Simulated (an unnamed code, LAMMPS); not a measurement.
# Electronic structure of Zn2+ FSI- in sulfolane and diethyl carbonate at 350 K (184 atoms), part 2 of 3

What does DFT give for Zn2+ FSI- in sulfolane and diethyl carbonate at 350 K (184 atoms) as built?

unnamed code; Kohn-Sham DFT, PBE+D3(BJ), PAW (set soft_2), plane waves.

The cell: 45 C, 33 O, 90 H, 9 S, 2 N, 4 F and 1 Zn. The network of contacts between molecules at the start is that of the classical potential that made the cell. The density was typed from a rule of thumb and may lie off the real one at this temperature. Only the Γ point is sampled, in a cell whose shortest periodic width is 13 Å.

So far: The structure; How the cell was made.

## (3) Plane-wave single point

The electrons are solved once, with the atoms held.

input.yaml

```yaml
crystal:
  lattice:
    - [12.57626, 0.0, 0.0]
    - [0.0, 12.57626, 0.0]
    - [0.0, 0.0, 12.57626]
  atoms:
    - { symbol: C, position: [0.60062, 0.05144, 0.69737] }
    - { symbol: C, position: [0.55068, 0.13872, 0.62763] }
    - { symbol: O, position: [0.58677, 0.23929, 0.6732] }
    - { symbol: C, position: [0.53917, 0.32637, 0.62486] }
    - { symbol: O, position: [0.47412, 0.32009, 0.55322] }
    - { symbol: O, position: [0.59229, 0.41241, 0.65675] }
    - { symbol: C, position: [0.54515, 0.50905, 0.61865] }
    - { symbol: C, position: [0.56647, 0.53088, 0.50351] }
    - { symbol: H, position: [0.55673, 0.02122, 0.7617] }
    - { symbol: H, position: [0.68211, 0.06064, 0.72619] }
    - { symbol: H, position: [0.60105, 0.9742, 0.65516] }
    - { symbol: H, position: [0.46254, 0.13492, 0.63477] }
    - { symbol: H, position: [0.57661, 0.13652, 0.54447] }
    - { symbol: H, position: [0.45765, 0.50735, 0.63401] }
    - { symbol: H, position: [0.5724, 0.57359, 0.66102] }
    - { symbol: H, position: [0.52846, 0.60444, 0.47766] }
    - { symbol: H, position: [0.54773, 0.46328, 0.4512] }
    - { symbol: H, position: [0.65834, 0.54022, 0.49429] }
    - { symbol: C, position: [0.90616, 0.46577, 0.10312] }
    - { symbol: C, position: [0.84171, 0.55688, 0.14558] }
    - { symbol: O, position: [0.85484, 0.65105, 0.0825] }
    - { symbol: C, position: [0.79498, 0.7397, 0.11739] }
    - { symbol: O, position: [0.73759, 0.73697, 0.19708] }
    - { symbol: O, position: [0.79666, 0.81551, 0.03981] }
    - { symbol: C, position: [0.7045, 0.88462, 0.04212] }
    - { symbol: C, position: [0.67627, 0.89488, 0.92504] }
    - { symbol: H, position: [0.86537, 0.42032, 0.04214] }
    - { symbol: H, position: [0.9305, 0.41189, 0.1682] }
    - { symbol: H, position: [0.98137, 0.49885, 0.06626] }
    - { symbol: H, position: [0.86791, 0.58289, 0.22724] }
    - { symbol: H, position: [0.75733, 0.53808, 0.15937] }
    - { symbol: H, position: [0.63926, 0.84344, 0.08946] }
    [... 146 atom lines left out ...]
    - { symbol: F, position: [0.83616, 0.34146, 0.53931] }
    - { symbol: S, position: [0.65544, 0.27215, 0.30625] }
    - { symbol: O, position: [0.72366, 0.26926, 0.21363] }
    - { symbol: O, position: [0.56582, 0.19904, 0.30489] }
    - { symbol: F, position: [0.59544, 0.38284, 0.28918] }
    - { symbol: Zn, position: [0.20195, 0.07517, 0.19585] }
kpoints:
  mp_grid: { grid: [1, 1, 1] }
hamiltonian:
  xc: pbe
  dispersion: d3bj
scf:
  occupations: { method: fixed }
output:
  forces: true
  stress: true
  populations: true
  dos:
    method: { smearing: { sigma: 0.08 } }
    de: 0.1
    projected: { site_lists: { C: [C], F: [F], H: [H], "N": ["N"], O: [O] } }
  eigenvalues: true
  write_density: true
  write_potential: true
  volumetric_format: npy
```

Command:

```bash
$ dft run input.yaml --threads 8 --pin off --max-ram 15872MiB --backend cpu --events-out ev --progress --plain --runs-dir out
```

Numbers of over 12 decimals in the logs are rounded to 6 here.

Output:

```text
Engine: dft, aarch64-unknown-linux-gnu
Pseudopotentials: kind: paw
Pseudopotential: C, paw, valence charge 4, recommended cutoff 420 eV (normal), C.paw
Pseudopotential: O, paw, valence charge 6, recommended cutoff 420 eV (normal), O.paw
Pseudopotential: H, paw, valence charge 1, recommended cutoff 420 eV (normal), H.paw
Pseudopotential: S, paw, valence charge 6, recommended cutoff 420 eV (normal), S.paw
Pseudopotential: N, paw, valence charge 5, recommended cutoff 420 eV (normal), N.paw
Pseudopotential: F, paw, valence charge 7, recommended cutoff 420 eV (normal), F.paw
Pseudopotential: Zn, paw, valence charge 12, recommended cutoff 420 eV (normal), Zn.paw
Functional definition: PBE
  parameter kappa = 0.804
  parameter beta = 0.066725
  exchange = pbe_x(kappa = kappa, mu = beta*pi^2/3)
  correlation = pbe_c(beta = beta)
Crystal: 184 atoms, lattice volume = 1989.090 Å³
Basis set: ecut = 420 eV, 38911 PW (Γ), exchange–correlation on 180×180×180 points (8 copies of the dense FFT grid, shifted against one another)
Bands: 470, of which v1, the nominal top of the filled ones, is band 286 counted from 1 (285 counted from 0)
Symmetry: 1 space group operations
Space group: P1 (ITA 1), of the structure as read, at distance tolerance 1.3e-4 Å
k-points: 1
Non-local potential: C, projectors of the file, l = 0: 2, l = 1: 2, l = 2: 1
Non-local potential: O, projectors of the file, l = 0: 2, l = 1: 2, l = 2: 1
Non-local potential: H, projectors of the file, l = 0: 2, l = 1: 1
Non-local potential: S, projectors of the file, l = 0: 2, l = 1: 2, l = 2: 2
Non-local potential: N, projectors of the file, l = 0: 2, l = 1: 2, l = 2: 1
Non-local potential: F, projectors of the file, l = 0: 2, l = 1: 2, l = 2: 1
Non-local potential: Zn, projectors of the file, l = 0: 2, l = 1: 2, l = 2: 3, l = 3: 1
PAW form: soft (Blöchl's): semilocal exchange-correlation on the pseudo side does not see the compensation charge
PAW one-centre angular grid: C, 110 points (default); XC on 64 Gauss nodes
PAW one-centre angular grid: O, 110 points (default); XC on 64 Gauss nodes
PAW one-centre angular grid: H, 110 points (default); XC on 64 Gauss nodes
PAW one-centre angular grid: S, 110 points (default); XC on 64 Gauss nodes
PAW one-centre angular grid: N, 110 points (default); XC on 64 Gauss nodes
PAW one-centre angular grid: F, 110 points (default); XC on 64 Gauss nodes
PAW one-centre angular grid: Zn, 590 points (default); XC on 64 Gauss nodes
Initial density: superposition of atomic densities (neutral atoms: chi_scale 0, normalization atom), corrected by the library's trained network
Initial wavefunctions: pseudopotential atomic-orbital guess
Functional: x = pbe(κ = 0.804, μ = 0.219515), c = pbe(β = 0.066725)
SCF iter   1: F=—  HF=-46878.921308 eV  |F-HF|=—  |Δ(HF+E_count)|=         —  Δρ=5.75e-3  dr2=1.02e0  ethr=1.77e-3  ⟨swp⟩=4.0  Hψ=1778  notcnv=0  defer=180
preconditioner: auto → Resta (q_TF=auto, 2.217 Å⁻¹)  ε∞=2.5  [insulator: Δε(μ)=3.990 eV  Ē_g=15.810 eV  n_scr=364 (ndim 8)  ℏωp=19.5 eV  f_vac=0.255  ε∞_Penn≈2.5]
SCF iter   2: F=—  HF=-46878.629229 eV  |F-HF|=—  |Δ(HF+E_count)|=   2.92e-1  Δρ=3.10e-3  dr2=2.23e-1  ethr=1.78e-4  ⟨swp⟩=2.0  Hψ=804  notcnv=0  defer=182
SCF iter   3: F=—  HF=-46878.603472 eV  |F-HF|=—  |Δ(HF+E_count)|=   2.58e-2  Δρ=1.48e-3  dr2=7.31e-2  ethr=3.90e-5  ⟨swp⟩=3.0  Hψ=578  notcnv=0  defer=182
SCF iter   4: F=—  HF=-46878.587148 eV  |F-HF|=—  |Δ(HF+E_count)|=   1.63e-2  Δρ=5.26e-4  dr2=8.51e-3  ethr=1.28e-5  ⟨swp⟩=4.0  Hψ=570  notcnv=0  defer=182
SCF iter   5: F=—  HF=-46878.585432 eV  |F-HF|=—  |Δ(HF+E_count)|=   1.72e-3  Δρ=3.51e-4  dr2=2.41e-3  ethr=1.49e-6  ⟨swp⟩=2.0  Hψ=823  notcnv=0  defer=182
SCF iter   6: F=—  HF=-46878.584950 eV  |F-HF|=—  |Δ(HF+E_count)|=   4.83e-4  Δρ=1.28e-4  dr2=3.17e-4  ethr=4.22e-7  ⟨swp⟩=2.0  Hψ=574  notcnv=0  defer=182
SCF iter   7: F=—  HF=-46878.584933 eV  |F-HF|=—  |Δ(HF+E_count)|=   1.67e-5  Δρ=3.49e-5  dr2=2.65e-5  ethr=5.55e-8  ⟨swp⟩=2.0  Hψ=567  notcnv=0  defer=182
SCF iter   8: F=—  HF=-46878.584975 eV  |F-HF|=—  |Δ(HF+E_count)|=   4.25e-5  Δρ=2.08e-5  dr2=7.31e-6  ethr=4.63e-9  ⟨swp⟩=2.0  Hψ=577  notcnv=0  defer=177
SCF iter   9: F=—  HF=-46878.584974 eV  |F-HF|=—  |Δ(HF+E_count)|=   1.02e-6  Δρ=6.63e-6  dr2=8.23e-7  ethr=1.28e-9  ⟨swp⟩=2.0  Hψ=576  notcnv=0  defer=178
SCF iter  10: F=—  HF=-46878.584974 eV  |F-HF|=—  |Δ(HF+E_count)|=   1.77e-8  Δρ=2.55e-6  dr2=1.39e-7  ethr=1.44e-10  ⟨swp⟩=2.0  Hψ=565  notcnv=0  defer=178
SCF iter  11: F=-46878.584974 eV  HF=-46878.584974 eV  |F-HF|=1.55e-8  |Δ(HF+E_count)|=   1.79e-8  Δρ=1.09e-6  dr2=2.53e-8  ethr=1.75e-11  ⟨swp⟩=22.0  Hψ=4583  notcnv=0
SCF 1 converged in 11 iterations: F = -46878.584974 eV  dr2 = 2.53e-8
  greatest PAW one-centre occupation: 0.991 electrons in one spin orbital (limit 2), on the Zn atom at site 183 (counted from 0), in its partial waves of l = 2
WARN: The input density's exchange-correlation potential varies sharply where the density is thin. Do not read a vacuum level from v_tot or v_xc, or from such a field of the output density. On a cell that repeats whose density bears no net charge and no dipole along the vacuum's axis use v_es (v_loc + v_h of the components); [...]
SCF converged after 11 iterations
Free energy (F): -46878.584974 eV
Harris-Foulkes:  -46878.584974 eV  (|F-HF|=1.55e-8)
Internal energy: -46878.584974 eV  (E = F + TS)
E sigma→0 (E₀):  -46878.584974 eV
Fermi energy:    -0.433084 eV
--- Per-component energies (eV) ---
  E_band       = -4524.040400
  E_kinetic    = 13470.770597
  E_local      = -55111.451522  (includes V_loc(G=0)·N_el)
  E_nonlocal   = 4212.060810
  E_hartree    = 21739.572934
  E_xc         = -6869.947443
  E_vxc        = -8246.334839  (∫ρ·V_xc dr)
  E_paw        = -18050.708660  (= ΣΔE_a)
  E_vpaw       = -2328.195924  (= ΣTr[D̂ρ^β])
  E_aug_tail   = -0.034335  (compensation charges beyond the density's cutoff)
  E_ewald      = -6257.873643
  E_disp       = -10.973712  (pairwise vdW)
  E_smearing   = -0.000000  (= −TS)
  E_closure    = -0.000000  (closes the sum)
  Σ components = -46878.584974   (vs F -46878.584974, Δ=0.00e0)
--- Forces (eV/Å), atoms counted from 1 ---
  atom   1  C      0.52938021    -0.98099187    -1.72410051
  atom   2  C      0.13672637    -0.22098825     1.38232628
  atom   3  O     -0.87172914     0.86332632    -0.36220879
  atom   4  C      1.30921291    -1.67111127    -1.03136885
  atom   5  O     -0.25307105     0.14356889     0.83215172
  atom   6  O     -0.26918637     0.33261512     0.59402719
  atom   7  C     -2.37298670    -0.80019099    -1.45621545
  atom   8  C      2.64707070    -0.54650034    -0.67972871
  atom   9  H     -1.27619414     0.44072554     1.69007199
  atom  10  H      0.10656846     0.56505821    -0.23278752
  atom  11  H      0.29887978     0.29813256    -0.68110221
  atom  12  H      0.48875712     0.00629356    -0.39230761
  atom  13  H     -0.12814297    -0.13204370     0.00346243
  atom  14  H      0.39280067    -0.27530708    -0.06361071
[...]
atom 183  F     -0.13240726     1.22501970     0.50228028
  atom 184  Zn    -1.78388943     0.22922490     0.00270684
  max |Σ_I F_I| component: 1.06e-4 eV/Å
--- Stress (GPa, compression-positive) ---
        2.377528       0.042552       0.998548
        0.042552       3.518838      -0.426384
        0.998548      -0.426384       3.429223
  P = ⅓ Tr σ = 3.1085 GPa (31.085 kbar)
--- Band table (eV) ---
  k-point 0: bands = ["-26.6464", "-25.8321", "-25.5982", "-25.4043", [... 454 levels ...], "11.4553", "11.4859", "11.5248", "11.5695", "11.5962", "11.6096", "11.6443", "11.7015", "11.7259", "11.7575", "11.8089", "11.8265"]
--- Löwdin populations: 184 sites ---
  site symbol       q [e]
     0      C      4.4747
     1      C      4.0450
     2      O      6.2990
[...]
183     Zn     10.4090
  spilling = 0.016163 (of n_electrons = 572.000000)
```

The job ended after 20 s (8 threads of Arm Neoverse V2, shared host; peak memory 3 GiB).

The program notes that the exchange-correlation potential is rough where the density is thin.

The run gave:

- free energy: -46878.5850 eV
- free energy per atom: -254.7749 eV/atom
- SCF cycles: 11
- pressure: 3.109 GPa
- r.m.s. force component: 0.9921 eV/Å
- longest force: 5.388 eV/Å
- Fermi energy: -0.4331 eV
- gap (highest filled to lowest empty level): 4.482 eV
- spilling of the projection: 0.01616

Neighbours are counted within 1.34 Å (H-C), 1.85 Å (C-C), 1.73 Å (C-O), 2.17 Å (C-S), 1.88 Å (O-S), 2.50 Å (O-Zn), 1.98 Å (S-F), 1.98 Å (S-N).

Length of the force by element and coordination:

```tsv
element	coordination	atoms	mean length of the force (eV/Å)	spread	least	most
C	all	45	2.05	0.853	0.338	4.05
C	3	5	1.88	0.541	0.874	2.36
C	4	40	2.07	0.882	0.338	4.05
F	all	4	1.44	0.105	1.33	1.55
H	all	90	0.928	0.556	0.137	3.12
N	all	2	2.46	1.61	0.858	4.07
O	all	33	1.56	1.03	0.238	5.39
O	1	17	1.22	0.745	0.238	2.40
O	2	16	1.91	1.17	0.732	5.39
S	all	9	2.57	1.17	1.15	4.35
Zn	all	1	1.80	0	1.80	1.80
```

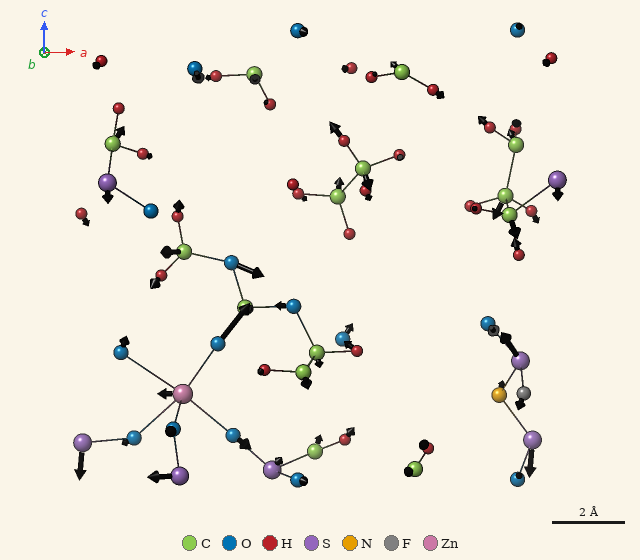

Forces as arrows; the longest in the cell is 5.39 eV/Å. Drawn is a slice 4 Å thick, seen along the normal of the ac plane. Bonds to atoms that aren't drawn are left out.

Löwdin charges by element and coordination (they lack the spilled electrons, 0.050 e an atom on average):

```tsv
element	coordination	atoms	mean charge (e)	spread	least	most
C	all	45	-0.196	0.356	-0.487	0.717
C	3	5	0.7	0.014	0.678	0.717
C	4	40	-0.308	0.172	-0.487	-0.0236
F	all	4	-0.411	0.0143	-0.425	-0.388
H	all	90	0.200	0.0198	0.15	0.248
N	all	2	-0.821	0.0449	-0.866	-0.776
O	all	33	-0.561	0.224	-0.840	-0.209
O	1	17	-0.667	0.129	-0.764	-0.425
O	2	16	-0.449	0.248	-0.840	-0.209
S	all	9	2.25	0.146	2.12	2.45
Zn	all	1	1.59	0	1.59	1.59
```

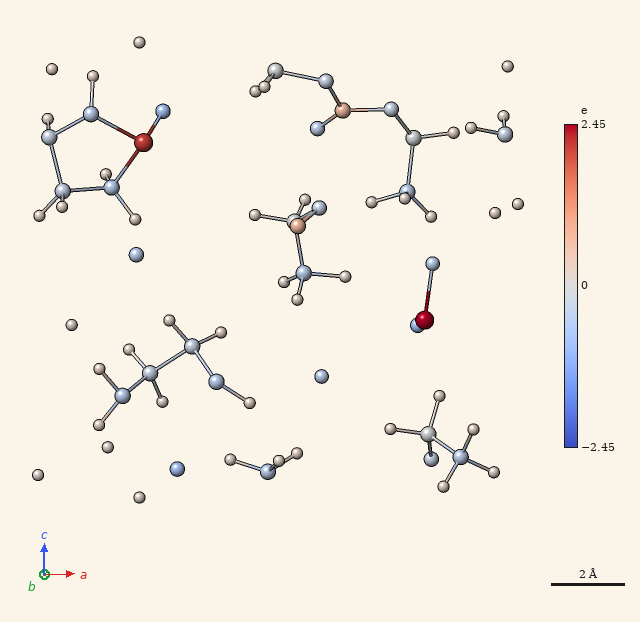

Atoms coloured by Löwdin charge. Drawn is a slice 4 Å thick, seen along the normal of the ac plane. Bonds to atoms that aren't drawn are left out.

Density of states as counts of states in windows of 1 eV (from the Fermi level), total and the larger projections:

```tsv
from (eV)	to (eV)	total	O p	C p	H s	F p
-10	-9	21.2	3.6	4.1	4.1	1.0
-9	-8	19.6	2.9	4.2	3.5	1.6
-8	-7	30.0	7.7	9.1	4.0	1.4
-7	-6	36.5	11.6	11.3	3.3	1.7
-6	-5	52.4	14.7	18.0	7.1	4.0
-5	-4	50.7	12.5	17.7	6.1	5.8
-4	-3	60.9	15.6	25.8	10.7	2.9
-3	-2	65.4	22.9	23.6	12.2	1.3
-2	-1	60.4	35.2	11.9	7.2	1.1
-1	0	32.0	22.8	4.2	2.2	0.4
0	1	0.5	0.3	0.0	0.0	0.0
1	4	0.0	0.0	0.0	0.0	0.0
4	5	3.4	1.1	1.1	0.1	0.1
```

The curve was stored every 0.10 eV, coarse against its broadening of 0.08 eV, so these counts are rough.

With fixed occupations the program's Fermi level is the highest filled level; weight inside the gap is the broadening of levels at its edges.

Between -26 and -10 eV lie 140 more states.

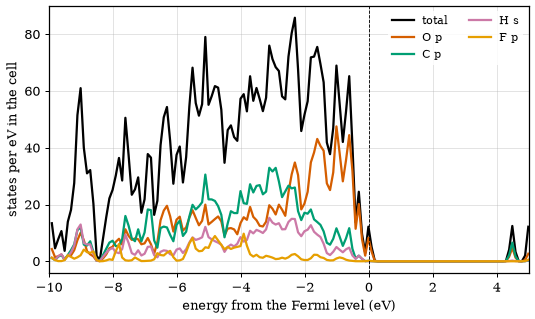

Total and projected density of states, with the broadening of the input.

Not all projections were asked for or kept, so they needn't add up to the total.

The levels nearest the highest filled one (over half full), pooled over k-points and spins:

```tsv
level less the highest filled one (eV)	occupation
-0.575	2
-0.545	2
-0.493	2
-0.313	2
-0.292	2
0	2
4.48	0
5.01	0
5.15	0
5.21	0
5.25	0
5.36	0
```

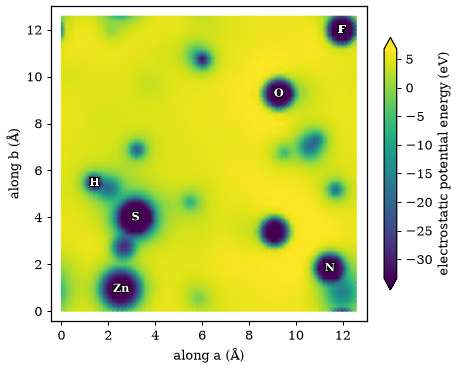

Electrostatic potential energy in the ab plane at fractional z = 0.196, with atoms of O and S and H and N and F and Zn within 0.2 Å of it. With pseudopotentials it is smooth inside the atoms' cores, unlike the true potential.

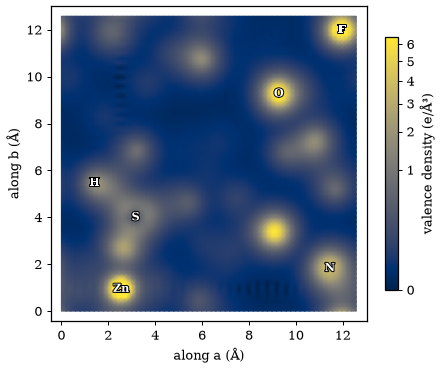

Valence density in the ab plane at fractional z = 0.196, with atoms of O and S and H and N and F and Zn within 0.2 Å of it. It is the smooth field of the valence electrons, not physical close to the nuclei. The colour scale is stretched toward low values.

Mean Löwdin charges: C -0.20, F -0.41, H +0.20, N -0.82, O -0.56, S +2.25 e (they miss 1.6 % of the electrons, so they add up to more than the cell's charge).

(Part 2 of 3 ends here.)

[Logs are printed without paths, hosts, clocks, repeated set-up lines and the standing remarks that a program may print on its own settings, such as how far it seeks lower states.]

[Hosts, paths, dates, database ids (printed as entryN), source tags and the programs' standing remarks are cut or masked in the printed files.]
